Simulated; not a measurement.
# Al4Cu: further runs on a relaxed guess

Aim: for this structure of Al4Cu, see whether it has a gap, which orbitals make up the states near it and how charge is shared, tighten the relaxation, test it by its phonons and get its elastic tensor.

Method: DFT PBE, scalar-relativistic, plane waves, PAW.

1 further run of the same task is left out (set aside as unsound or not needed).

## (1) The starting structure

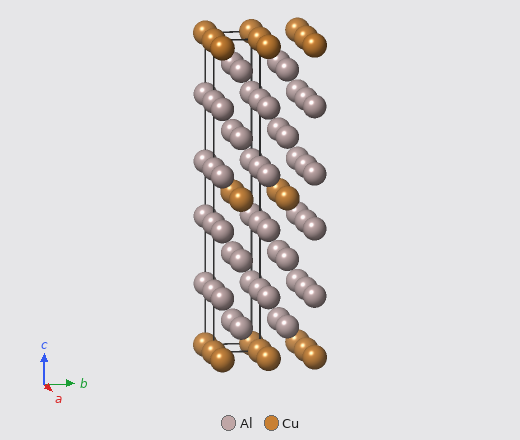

Start, viewed slightly off an axis; aluminium light grey, copper orange. 2×2×1 cells are drawn. Atoms on the faces are drawn again on the opposite ones. The cell drawn here is the conventional one.

Coordinates:

```
CELL_PARAMETERS angstrom
-1.41658 1.41658 9.55633
1.41658 -1.41658 9.55633
1.41658 1.41658 -9.55633
ATOMIC_POSITIONS crystal
Al 0.58803 0.58803 0.00000
Al 0.19607 0.19607 0.00000
Al 0.80393 0.80393 0.00000
Al 0.41197 0.41197 0.00000
Cu 0.00000 0.00000 0.00000
```

It is the end of an earlier relaxation with the same method, from a generated guess; it is a trial structure. At a tolerance of 0.05 Å it has space group I4/mmm (No. 139); it has 15.34 Å³/atom, an uncorrected energy of -0.07 eV/atom over the elements.

## (2) Electronic structure at the relaxed geometry

Input file input.yaml:

```yaml
crystal:
  lattice:
    - [-1.4165762, 1.4165762, 9.5563294]
    - [1.4165762, -1.4165762, 9.5563294]
    - [1.4165762, 1.4165762, -9.5563294]
  atoms:
    - { symbol: Al, position: [0.588035, 0.588035, 0.0] }
    - { symbol: Al, position: [0.196075, 0.196075, 0.0] }
    - { symbol: Al, position: [0.803925, 0.803925, 0.0] }
    - { symbol: Al, position: [0.411965, 0.411965, 0.0] }
    - { symbol: Cu, position: [0.0, 0.0, 0.0] }
basis:
  ecutwfc: 420
kpoints:
  mp_grid: { grid: [18, 18, 18] }
  band_path:
    path:
      - [[0.0, 0.0, 0.0], [0.0, 0.0, 0.5], [0.25, 0.25, 0.25], [0.0, 0.5, 0.0], [0.0, 0.0, 0.0], [0.5, 0.5, -0.5], [0.25549336, 0.74450664, -0.25549336]]
      - [[-0.25549336, 0.25549336, 0.25549336], [0.0, 0.0, 0.0]]
      - [[0.0, 0.0, 0.5], [-0.01098671, 0.01098671, 0.5]]
      - [[0.5, 0.5, -0.01098671], [0.5, 0.5, -0.5]]
    npoints: 14
hamiltonian:
  xc: pbe
scf:
  occupations: { method: gaussian, width: 0.1 }
  n_extra_bands: 12
output:
  forces: true
  stress: true
  eigenvalues: true
  populations: true
  dos: { projected: true, de: 0.02, nscf_kmesh: { grid: [22, 22, 22] } }
  bader: true
  write_density: true
  write_potential: true
  elf: true
  volumetric_format: npy
```

Launch:

```
dft run input.yaml --threads 1 --pin off --max-ram 3072MiB --backend cpu --events-out ev --progress --plain --runs-dir out
```

Output:

```text
Warning: RAYON_NUM_THREADS=1 ignored (pool sized by the plan → 1); use --threads N
basis.fft_grid_basis auto: the FFT boxes are laid along the combinations [[1, -1, 0], [0, 1, 0], [1, 0, 1]] of the cell's own vectors, 4.007, 9.764 and 2.833 Å long. The dense box has 27×72×20 points. Along the cell's own vectors, as sized, it would have 72×72×72, 9.60 times as many. Of the 16 symmetry operations that the crystal satisfies within crystal.symmetry.tolerance (time reversal apart; of a slab, those that keep its plane) the dense box along the cell's own vectors carries 16, and the one as laid loses 14 of those. basis.fft_grid_basis: typed keeps the cell's own vectors: state it where this run's energies or levels are differenced outside the engine with another run's, or held beside a run that keeps those vectors. Those combinations have planes normal to reciprocal vector 3, as the cell's own vectors have. Each planar average written beside output.write_density, output.write_potential has a row for each plane of the box: 20. The volumetric files lie along those combinations, not along the cell's own vectors: a cube or XSF file states them, and fields.json those of NumPy files.
scf.n_extra_bands = 12 over 16 filled bands (N_el = 31.0): the run solves 28 bands
Engine: dft, x86_64-unknown-linux-gnu
Pseudopotentials: kind: paw
Pseudopotential: Al, paw, valence charge 3, recommended cutoff 420 eV (normal), Al.paw
Pseudopotential: Cu, paw, valence charge 19, recommended cutoff 420 eV (normal), Cu.paw
Functional definition: PBE
  parameter kappa = 0.804
  parameter beta = 0.06672455060314922
  exchange = pbe_x(kappa = kappa, mu = beta*pi^2/3)
  correlation = pbe_c(beta = beta)
Crystal: 5 atoms, lattice volume = 76.706 Å³
Basis set: ecut = 420 eV, 1507 PW (Γ), FFT grids on a1−a2, a2, a1+a3, exchange–correlation on 54×144×40 points (8 copies of the dense FFT grid, shifted against one another)
Bands: 28, of which v1, the nominal top of the filled ones, is band 16 counted from 1 (15 counted from 0)
Symmetry: 16 space group operations
Space group: I4/mmm (ITA 139), of the structure as read, at distance tolerance 4.2e-5 Å
k-points: 480 of 5832
Non-local potential: Al, projectors of the file, l = 0: 2, l = 1: 2, l = 2: 1
Non-local potential: Cu, projectors of the file, l = 0: 3, l = 1: 2, l = 2: 3, l = 3: 1
PAW form: soft (Blöchl's): semilocal exchange-correlation on the pseudo side does not see the compensation charge
PAW one-centre angular grid: Al, 110 points (default); XC on 64 Gauss nodes
PAW one-centre angular grid: Cu, 590 points (default); XC on 64 Gauss nodes
Initial density: superposition of atomic densities (neutral atoms: chi_scale 0, normalization atom), corrected by the library's trained network
Initial wavefunctions: pseudopotential atomic-orbital guess
Functional: x = pbe(κ = 0.804, μ = 0.2195149727645171), c = pbe(β = 0.06672455060314922)
SCF iter   1: F=—  HF=-8775.533473 eV  |F-HF|=—  |Δ(HF+E_count)|=         —  Δρ=1.18e-3  dr2=3.93e-3  ethr=1.77e-3  ⟨swp⟩=6.8  Hψ=73304  notcnv=0  defer=627
preconditioner: auto → Kerker (q_TF=auto, 2.346 Å⁻¹)  [metal: Δε(μ)=0.003 eV  Ē_g=10.019 eV  σ=0.100 eV  W_gap=0.01  n_scr=14 (ndim 8)  ℏωp=20.3 eV  f_vac=0.000  D(μ)=2.00/eV (n_scr^D=6)]
SCF iter   2: F=—  HF=-8775.533436 eV  |F-HF|=—  |Δ(HF+E_count)|=   3.67e-5  Δρ=8.11e-4  dr2=1.38e-3  ethr=1.27e-5  ⟨swp⟩=1.1  Hψ=17319  notcnv=0  defer=800
SCF iter   3: F=—  HF=-8775.533441 eV  |F-HF|=—  |Δ(HF+E_count)|=   5.38e-6  Δρ=9.77e-4  dr2=6.30e-4  ethr=4.44e-6  ⟨swp⟩=2.3  Hψ=15675  notcnv=0  defer=800
SCF iter   4: F=—  HF=-8775.533333 eV  |F-HF|=—  |Δ(HF+E_count)|=   1.08e-4  Δρ=2.07e-4  dr2=3.93e-5  ethr=2.03e-6  ⟨swp⟩=2.2  Hψ=13394  notcnv=0  defer=800
SCF iter   5: F=—  HF=-8775.533333 eV  |F-HF|=—  |Δ(HF+E_count)|=   4.33e-7  Δρ=8.44e-5  dr2=7.33e-6  ethr=1.27e-7  ⟨swp⟩=1.0  Hψ=10723  notcnv=0  defer=800
SCF iter   6: F=—  HF=-8775.533333 eV  |F-HF|=—  |Δ(HF+E_count)|=   1.24e-7  Δρ=1.83e-5  dr2=3.41e-7  ethr=2.36e-8  ⟨swp⟩=1.0  Hψ=10730  notcnv=0  defer=800
SCF iter   7: F=-8775.533333 eV  HF=-8775.533333 eV  |F-HF|=3.69e-9  |Δ(HF+E_count)|=   2.58e-8  Δρ=2.20e-6  dr2=5.59e-9  ethr=3.23e-10  ⟨swp⟩=12.2  Hψ=79591  notcnv=0
SCF 1 converged in 7 iterations: F = -8775.533333 eV  dr2 = 5.59e-9
NSCF: frozen V_eff on 130 k-points
NSCF: frozen V_eff on 834 k-points
SCF converged after 7 iterations
Free energy (F): -8775.533333 eV
Harris-Foulkes:  -8775.533333 eV  (|F-HF|=3.69e-9)
Internal energy: -8775.523285 eV  (E = F + TS)
E sigma→0 (E₀):  -8775.528309 eV
Entropy (-TS):   -0.010049 eV (-2.010 meV/atom)
Fermi energy:    9.603035 eV
--- Per-component energies (eV) ---
  E_band       = -453.354898
  E_kinetic    = 391.667717
  E_local      = -8538.226927  (includes V_loc(G=0)·N_el)
  E_nonlocal   = 427.862368
  E_hartree    = 3980.030898
  E_xc         = -249.265567
  E_vxc        = -232.459102  (∫ρ·V_xc dr)
  E_paw        = -3529.898512  (= ΣΔE_a)
  E_vpaw       = -462.259043  (= ΣTr[D̂ρ^β])
  E_aug_tail   = 0.000271  (compensation charges beyond the density's cutoff)
  E_ewald      = -1257.693532
  E_smearing   = -0.010049  (= −TS)
  E_closure    = 0.000000  (closes the sum)
  Σ components = -8775.533333   (vs F -8775.533333, Δ=0.00e0)
--- Forces (eV/Å), atoms counted from 1 ---
  atom   1  Al     0.00000000     0.00000000    -0.00704244
  atom   2  Al     0.00000000     0.00000000     0.00260557
  atom   3  Al     0.00000000    -0.00000000    -0.00260557
  atom   4  Al     0.00000000     0.00000000     0.00704244
  atom   5  Cu    -0.00000000     0.00000000     0.00000000
  max |Σ_I F_I| component: 3.47e-18 eV/Å
--- Stress (GPa, compression-positive) ---
       -0.015394      -0.000000      -0.000000
       -0.000000      -0.015394       0.000000
        0.000000       0.000000      -0.035430
  P = ⅓ Tr σ = -0.0221 GPa (-0.221 kbar)
--- Band table (eV; the first three rows and the last of 480) ---
  k-point 0: bands = ["-103.9891", "-61.3946", "-61.3208", "-61.3208", "-1.5299", "-0.0179", "0.2121", "4.2462", "4.8823", "5.2141", "6.0277", "6.0277", "6.2462", "6.3938", "12.4233", "13.6840", "15.3573", "15.8899", "15.8899", "16.0534", "16.0534", "16.3710", "18.1580", "18.8980", "18.8980", "19.0082", "19.0082", "19.3172"]
  k-point 1: bands = ["-103.9891", "-61.3945", "-61.3213", "-61.3213", "-1.4153", "0.0911", "0.3271", "4.3350", "4.9259", "5.2349", "6.0017", "6.0942", "6.2814", "6.3648", "12.5370", "13.7466", "13.8439", "14.4762", "15.1655", "15.4825", "16.8059", "17.5195", "17.6372", "18.1924", "18.3570", "18.4354", "20.2071", "20.3550"]
  k-point 2: bands = ["-103.9889", "-61.3943", "-61.3226", "-61.3225", "-1.0724", "0.4169", "0.6705", "4.5869", "5.0330", "5.2980", "5.9253", "6.2735", "6.3196", "6.4021", "12.3023", "12.8497", "12.9317", "13.7741", "13.9016", "14.5569", "15.3757", "16.1944", "16.9312", "17.1933", "19.7777", "20.3427", "21.2984", "21.4815"]
  k-point 479: bands = ["-103.9891", "-61.3946", "-61.3208", "-61.3208", "-1.1622", "-1.0800", "1.9682", "2.1706", "5.2141", "5.4161", "6.0277", "6.0277", "6.3938", "7.7465", "9.7916", "15.3612", "15.5832", "15.5832", "16.4037", "17.0168", "17.0168", "17.2072", "17.2072", "17.2982", "17.9758", "18.2693", "19.2887", "20.4163"]
--- Löwdin populations: 5 sites ---
  site symbol       q [e]
     0     Al      3.2352
     1     Al      2.9526
     2     Al      2.9526
     3     Al      3.2352
     4     Cu     18.3545
  spilling = 0.008707 (of n_electrons = 31.000000)
--- Bader charges: 5 sites ---
  site symbol  charge [e]  shift [e]
     0     Al      0.5444     0.0002
     1     Al      0.0112     0.0000
     2     Al      0.0112     0.0000
     3     Al      0.5444     0.0002
     4     Cu     -1.1113     0.0004
  estimated error of the sums over rays = 3.2e-4 e
```

Wall time 95 s (1 thread of Intel Xeon 6975P-C (Granite Rapids), shared host); peak memory 1.4 GiB.

Site by site:

| atom | Löwdin electrons | Bader charge (e) | Bader volume (Å³) |
| --- | --- | --- | --- |
| Al1 | 3.24 | +0.54 | 13.2 |
| Al2 | 2.95 | +0.01 | 16.5 |
| Al3 | 2.95 | +0.01 | 16.5 |
| Al4 | 3.24 | +0.54 | 13.2 |
| Cu5 | 18.35 | -1.11 | 17.3 |

The Löwdin counts miss 0.27 of the 31 electrons, which the atomic orbitals do not span, so they are no charges.

bands.tsv at the labelled points (eV, zero at the Fermi level; the bands nearest the Fermi level):

| point | band 13 | band 14 | band 15 | band 16 | band 17 | band 18 | band 19 | band 20 |
| --- | --- | --- | --- | --- | --- | --- | --- | --- |
| Γ | -3.36 | -3.21 | 2.82 | 4.08 | 5.75 | 6.29 | 6.29 | 6.45 |
| X | -1.07 | -1.04 | -1.00 | -0.85 | 0.01 | 0.01 | 0.93 | 1.21 |
| P | -1.70 | -1.05 | -1.02 | -0.03 | -0.03 | 0.01 | 0.01 | 1.80 |
| N | -3.48 | -3.36 | -2.31 | -1.86 | -0.71 | 1.18 | 2.21 | 5.20 |
| Γ | -3.36 | -3.21 | 2.82 | 4.08 | 5.75 | 6.29 | 6.29 | 6.45 |
| M | -3.21 | -1.86 | 0.19 | 5.76 | 5.98 | 5.98 | 6.80 | 7.41 |
| S | -3.48 | -3.20 | -2.53 | -2.13 | 0.09 | 0.52 | 2.83 | 3.99 |
| S0 | -3.48 | -3.20 | -2.53 | -2.13 | 0.09 | 0.52 | 2.83 | 3.99 |
| Γ | -3.36 | -3.21 | 2.82 | 4.08 | 5.75 | 6.29 | 6.29 | 6.45 |
| X | -1.07 | -1.04 | -1.00 | -0.85 | 0.01 | 0.01 | 0.93 | 1.21 |
| R | -1.04 | -1.00 | -0.96 | -0.85 | 0.00 | 0.06 | 0.88 | 1.11 |
| G | -1.04 | -1.00 | -0.96 | -0.85 | 0.00 | 0.06 | 0.88 | 1.11 |
| M | -3.21 | -1.86 | 0.19 | 5.76 | 5.98 | 5.98 | 6.80 | 7.41 |

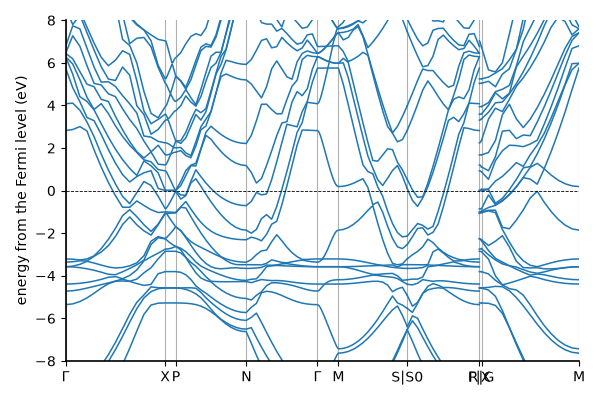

Bands along the path. Deeper bands lie below the window drawn.

States per cell in windows of 1 eV, from dos.tsv and pdos.tsv (zero at the Fermi level):

```csv
from,to,total,Al 3s,Al 3p,Cu 3d
-8,-7,1.10,0.34,0.66,0.03
-7,-6,1.37,0.39,0.77,0.12
-6,-5,1.99,0.48,0.84,0.60
-5,-4,4.87,0.33,1.15,3.30
-4,-3,5.91,0.26,0.90,4.67
-3,-2,2.10,0.33,1.08,0.61
-2,-1,1.97,0.43,1.17,0.25
-1,0,1.66,0.39,1.00,0.11
0,1,1.94,0.53,1.07,0.08
1,2,1.98,0.53,1.09,0.05
2,3,2.06,0.54,1.12,0.04
3,4,2.22,0.51,1.21,0.04
4,5,2.39,0.45,1.34,0.03
```

The solved bands begin to run out at 5.6 eV, so nothing above is shown.

A further 10 or so states lie below the table's range.

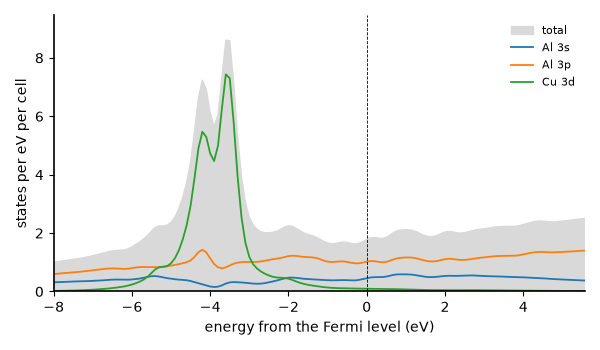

Total and projected density of states, smoothed over about 0.40 eV.

The maps below are laid out on this run's own conventional cell (a, b, c = 2.833, 2.833, 19.113 Å).

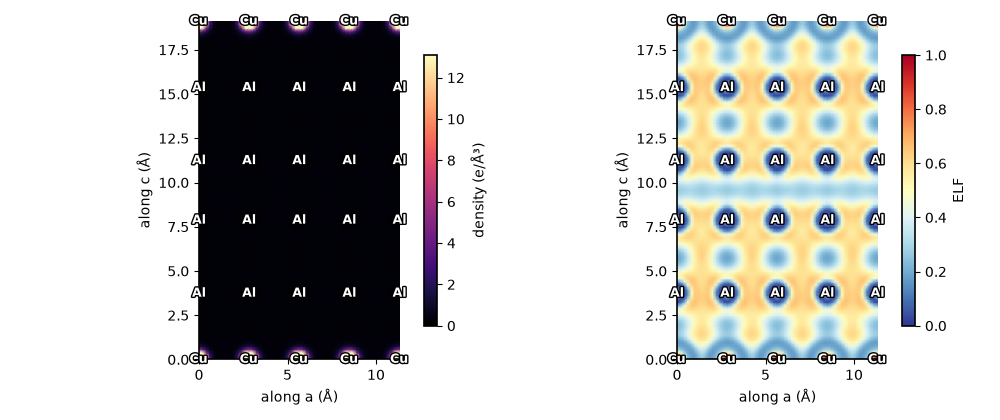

Density (left) and ELF (right) in a lattice plane of the grid's cell (edges 2.83 and 19.11 Å, at 0.000 of the third edge), which holds Al and Cu. Only atoms in the plane are labelled; the density scale stops at 13.09 e/Å³. Both are smooth fields of the valence electrons: close to the nuclei they are not physical.

Maxima of ELF outside the ion cores: 0.66 beside Al, off the lines to its neighbours, 1.1 Å from Al; 0.63 on the Al–Al line, 1.1 Å from Al.

[end of part 1 of 3]
